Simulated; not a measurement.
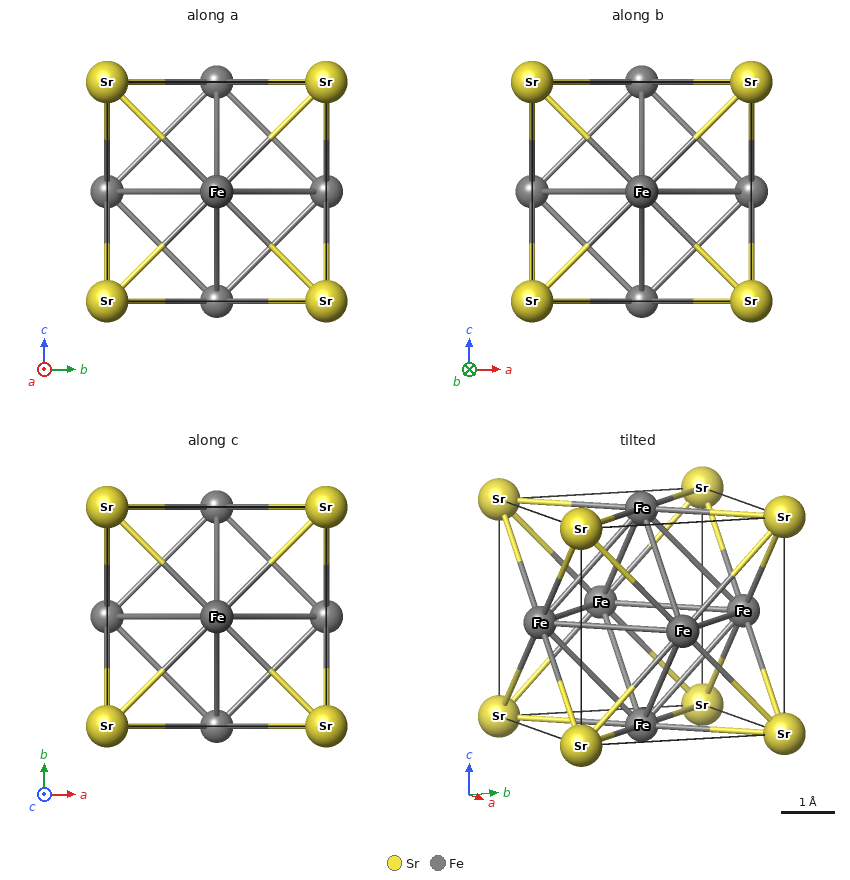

A ball-and-stick rendering, viewed along the a axis, along the b axis, along the c axis and slightly off an axis. The conventional unit cell is drawn as a box.

Lattice parameters: a = 4.141 Å, b = 4.141 Å, c = 4.141 Å, α = 90.00°, β = 90.00°, γ = 90.00°.

Question: Convert the drawing into a table of Wyckoff sites.

Answer: Space group Pm-3m (No. 221).
```
atom  site       x       y       z
  Sr    1a  0.0000  0.0000  0.0000
  Fe    3c  0.0000  0.5000  0.5000
```

The starting point was a structure type filled with these elements by a generator (whether the compound takes this form wasn't checked). The cell was then set to another volume. A calculation with the program used it as input.

At this level of theory the cell isn't at rest (stretched, at -7 GPa), so its distances can differ from those at equilibrium, the more so the softer the solid.

Cost: the PBEsol single point behind this (4 atoms in its input) took 9.7 s (wall time) on 4 threads (processor not recorded). The command was `dft run input.yaml --threads 4 --pin off --max-ram 4096MiB --backend cpu --events-out ev --progress --plain --runs-dir out`. The program was a development build.
